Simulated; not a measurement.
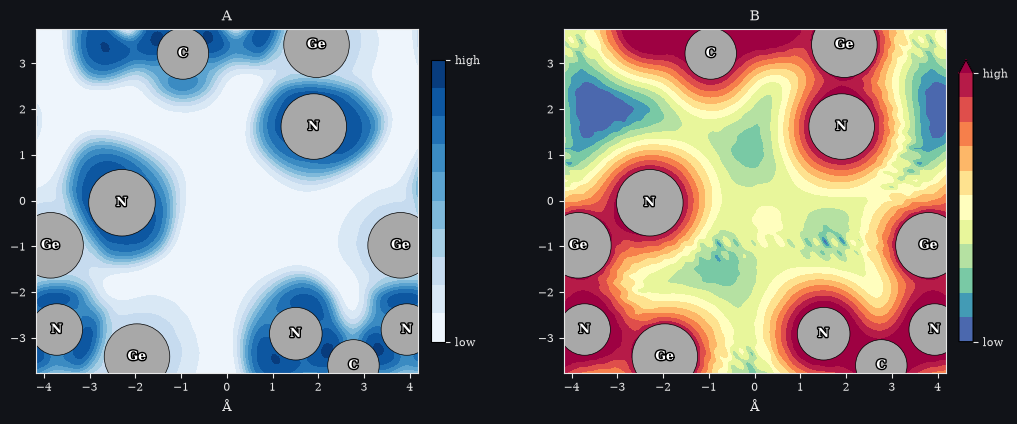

Ge$_{5}$CN$_{8}$: 2 fields on the (010) plane of the conventional cell, with unlabelled colour scales. Grey discs cover the atomic cores.

Space group Pm; a cell that goes back to a database of computed crystals (as listed there, or changed since), not necessarily the ambient phase; started from the beta-nitride host prototype, which need not be the ambient phase; not relaxed (largest force 0.3 eV/Å).

The calculation used DFT, PBE0, plane waves, PAW.

> Which field does each panel show? The fields are: electron localisation function and valence pseudo-density.

Panel A: electron localisation function. Panel B: valence pseudo-density. From the grid: C–N (1.41 Å): the density is about 2.2 e/Å³ at the midpoint; the ELF peaks at about 0.90 between the atoms, as expected for a covalent bond. Ge–N (1.79 Å): ρ is about 1.1 e/Å³ halfway; the ELF peaks at about 0.85 in the valence shell of N, 0.6 Å from its nucleus, and is about 0.65 at the midpoint.

Run time: the PBE0 single point behind this (14 atoms in its input) took 58 s of wall time on one NVIDIA H100 GPU, with 2 threads of AMD EPYC 7R13 (Zen 3). The machine was shared, so the time is rough. The program was a development build.
